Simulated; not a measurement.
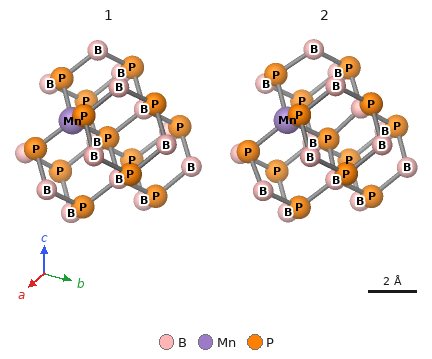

Two geometries of a defect cell of composition B₃₁MnP₃₂ (cell charge +2), drawn at one scale. One is the start of a relaxation, the other its converged end. The picture is a ball-and-stick view of the atoms within 4.2 Å of the atom that moves most (axes of the cell of the calculation (origin shifted)), seen from a free direction.

Computed with an electronic-structure code, DFT, PBEsol, PAW, plane waves. Set-up: plane-wave cutoff 420 eV; k-point mesh 1 × 1 × 1; mesh shifted by (0.25, 0.25, 0.25); no spin polarisation; atoms relaxed in a fixed cell; force threshold 0.03 eV/Å; at most 80 steps.

Q: Which of the two is the end point?

A: Structure 2 is the relaxed one. Over 4 geometry steps the energy falls by 1.894 eV per cell of the calculation. The largest force component goes from 3 to 0.028 eV/Å. A P atom moves most: 0.19 Å along [−1 2 −1]. Largest moves by element: P 0.19 Å, Mn 0.12 Å, B 0.07 Å. The cell doesn't change. Among the contacts that change: Mn–P 1.955 → 2.121 Å, Mn–P 1.969 → 2.132 Å, Mn–P 2.009 → 2.121 Å, B–P 2.025 → 1.952 Å. Among the angles between lasting bonds that change: B–P–Mn 110.7° → 100.3°, B–P–B 107.5° → 115.2°, P–B–P 110.4° → 103.2°.

Limits of the set-up: an element that often carries a moment was run without spin polarisation; the cell is charged, on a uniform background, and energies carry no finite-size correction.

Time and hardware: the PBEsol relaxation behind this (64 atoms in its input) needed 27 s of wall time on 7 threads of Arm Neoverse V2. Command: `dft run in.yaml --threads 7 --pin off --max-ram 13300MiB --runs-dir r --events-out ev --progress --plain`. The host was shared, and the program was a development build.
